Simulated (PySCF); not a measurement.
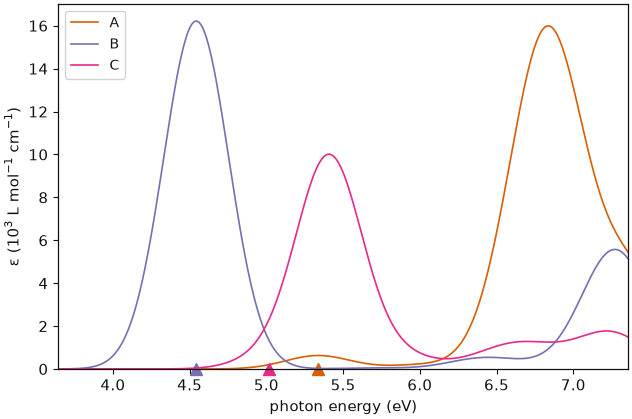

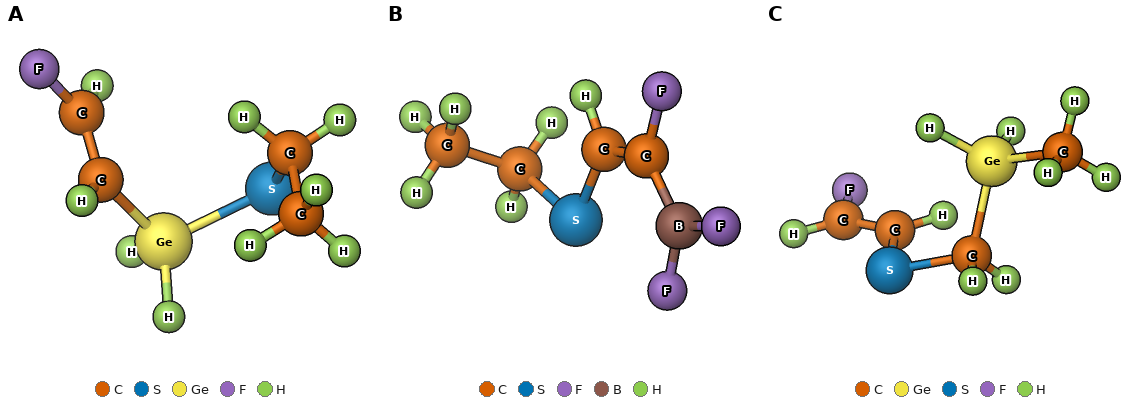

Related molecules: A is C₄H₉FGeS, SMILES CC[S][GeH2]/[CH]=C/F, singlet; B is C₄H₆BF₃S, SMILES CCS/C=C(/F)B(F)F; C is C₄H₉FGeS, SMILES [CH3][GeH2][CH2]S/C=C/F, singlet. Vertical TDDFT absorption, ωB97X-D/def2-SVPD, PySCF, at a GFN2-xTB geometry (no frequency check); Gaussians of 1/e half-width 0.30 eV, triangles mark S1, and the range ends where the computed states of one molecule run out.

How does the lowest singlet move?

Answer. A: 5.34 eV (f = 0.012, mainly HOMO → LUMO (79 %)); B: 4.54 eV (f = 0.300, mainly HOMO → LUMO (98 %)); C: 5.01 eV (f = 0.010, mainly HOMO → LUMO+1 (61 %)). From A to B it shifts 0.79 eV to the red, but one of these states is bright and the other nearly dark, so it isn't one band that moves. From A to C it shifts 0.32 eV to the red; the leading orbital pair differs.

And the brightest state of each within the range drawn?

Answer. A: S5 at 6.88 eV, f = 0.21; B: S1 at 4.54 eV, f = 0.30; C: S2 at 5.41 eV, f = 0.18.

Caveats, for all or some of the runs: core orbitals are frozen in the response; one conformer of a flexible molecule; the tight-binding geometry is rougher than a DFT one and adds to the error.

Timing: 3 timed runs behind this (TDDFT wB97X-D/def2-SVPD; inputs of 15 to 16 atoms) took 1.9 to 2.2 min of wall time each, on one thread of Arm Neoverse N1. The hosts were shared, so the times are rough.
